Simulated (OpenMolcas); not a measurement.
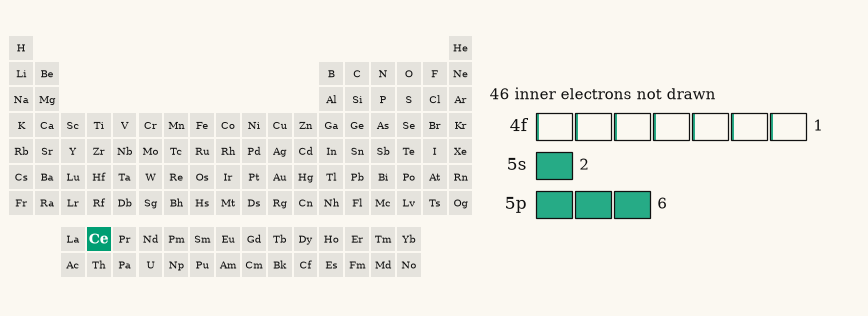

*Left, the place of cerium in the periodic table; right, the outer shells of the leading configuration of the lowest level: a box for each of the 2l + 1 orbitals, shaded by the share of the shell that is filled, with the electron count at the right.*

# Multiconfigurational calculation for Ce³⁺ complex

- system: Ce³⁺ with 2 ligands (F; linear, 2.15 Å), with no charges around it.
- method: state-averaged SS-CASPT2, IPEA shift 0.25, imaginary shift 0.1 hartree, closed shells 5s 5p of the metal and the valence shells of the ligands correlated, active space 1 electron in the shell 4f, basis ANO-RCC-VDZP on the metal and ANO-RCC-VDZP on the ligands, DKH2 scalar Hamiltonian, spin-orbit coupling by RASSI with atomic mean-field integrals (OpenMolcas)

## The input
```
&GATEWAY
Coord
3

Ce 0.0 0.0 0.0
F 0.000000 0.000000 2.150000
F 0.000000 0.000000 -2.150000
Basis=Ce.ANO-RCC-VDZP,F.ANO-RCC-VDZP
Group=XYZ
NoMove
AngMom=0.0 0.0 0.0
AMFI
RICD
&SEWARD
&RASSCF
FileOrb=start.orb
Symmetry=2
Spin=2
nActEl=1 0 0
Inactive=20 17
Ras2=0 7
CIRoot=7 7 1
SDav=7
CIMx=300
Iter=150 100
PrWF=0.3
OrbListing=Nothing
MaxOrb=0
LevShft=1.0
>>> COPY $Project.JobIph JOB001
&RASSI
NrOfJobIphs=1 7
1 2 3 4 5 6 7
IphNames
JOB001
EJob
SpinOrbit
DIPRint=1.0
SOCoupling=1000.0
Subsets=2
Property=9
'ANGMOM' 1 'ANGMOM' 2 'ANGMOM' 3 'MLTPL  1' 1 'MLTPL  1' 2 'MLTPL  1' 3
'AMFI' 1 'AMFI' 2 'AMFI' 3
SOProperty=3
'ANGMOM' 1 'ANGMOM' 2 'ANGMOM' 3
>>> COPY JOB001 $Project.JobIph
&CASPT2
Multistate=7 1 2 3 4 5 6 7
NoMult
Frozen=15 10
IPEA=0.25
Imaginary=0.1
MaxIter=60
WThr=0.0 0.3 0.05
PrWF=0.5
NoMix
```

The file start.orb holds starting orbitals from an earlier step. A driver script formed the levels outside the program, from RASSI's spin-orbit matrix and the CASPT2 energies (for multi-state variants, the effective Hamiltonian), averaged over the components of each term or state. The log and the time are those of the CASPT2 step.

Run as:
```bash
OMP_NUM_THREADS=1 MOLCAS_MEM=2457 MOLCAS_PROJECT=a pymolcas a.inp > a.log  # once for each step of the input, in one work folder
```

## The program's output (extracts)
```
--- CASPT2 ---
Orbital specifications:
      -----------------------

      Symmetry species                           1   2
                                                ag  au
      Frozen orbitals                           15  10
      Inactive orbitals                          5   7
      Active orbitals                            0   7
      Secondary orbitals                        30  22
      Deleted orbitals                           0   0
      Number of basis functions                 50  46
Type of calculation                        SS-CASPT2
      Fock operator                              state-specific
      IPEA shift                                 0.25
      Real shift                                 0.00
      Imaginary shift                            0.10
      The input orbitals will be transformed to quasi-canonical
Reference energy:       -9052.4177533405
      E2 (Non-variational):      -0.6500125247
      Shift correction:          -0.0006438450
      E2 (Variational):          -0.6506563697
      Total energy:           -9053.0684097102
      Residual norm:              0.0000001765
      Reference weight:           0.84293
      Contributions to the CASPT2 correlation energy
      Active & Virtual Only:          0.0000000000
      One Inactive Excited:          -0.0287247300
      Two Inactive Excited:          -0.6212877947
Reference energy:       -9052.4177533405
      E2 (Non-variational):      -0.6500125247
      Shift correction:          -0.0006438450
      E2 (Variational):          -0.6506563697
      Total energy:           -9053.0684097102
      Residual norm:              0.0000001765
      Reference weight:           0.84293
      Contributions to the CASPT2 correlation energy
      Active & Virtual Only:          0.0000000000
      One Inactive Excited:          -0.0287247300
      Two Inactive Excited:          -0.6212877947
::    CASPT2 Root  1     Total energy:  -9053.06840971
::    CASPT2 Root  2     Total energy:  -9053.06840971
::    CASPT2 Root  3     Total energy:  -9053.06390194
::    CASPT2 Root  4     Total energy:  -9053.06390312
::    CASPT2 Root  5     Total energy:  -9053.05546941
::    CASPT2 Root  6     Total energy:  -9053.05546937
::    CASPT2 Root  7     Total energy:  -9053.04285342
```

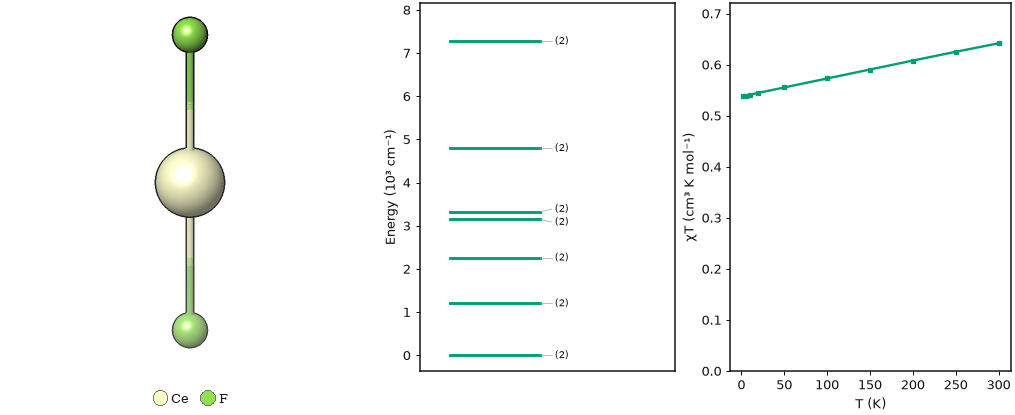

*Ce³⁺ (4f) with 2 ligands, F⁻, at 2.15 Å (arrangement: linear, D∞h), and its levels and susceptibility. Labels give the representation in O, Td, D4 or D3 as the site allows (double group for half-integer spin) where it could be assigned and, in brackets, the degeneracy; spin-free states, where drawn, share the zero of the spin-orbit levels. Powder susceptibility by Van Vleck's formula.*

The ground level is a Kramers doublet, 100 % from states of spin multiplicity 2. Its principal g values are 0.00, 0.00 and 4.15, easy-axis. The next level lies at 1,200 cm⁻¹. χT is 0.538 cm³ K mol⁻¹ at 2 K and 0.642 at 300 K, an effective moment of 2.27 μB.

## Results in brief

| quantity | value |
| --- | --- |
| outcome | converged |
| energy of the lowest spin-free term | −9053.06841 hartree |
| energy of the lowest spin-orbit level | −9053.07410 hartree |
| CASPT2 correlation energy | −0.6507 hartree |
| largest spread among components of a term | 0.3 cm⁻¹ |
| lowest reference weight | 0.843 |
| hardware | 1 thread of Arm Neoverse V1, 24 GiB of memory available, shared host |
| wall time | 5.2 s |
| peak memory | 0.6 GiB |

## Remarks

Limits: distances are set from ionic radii, not optimised.
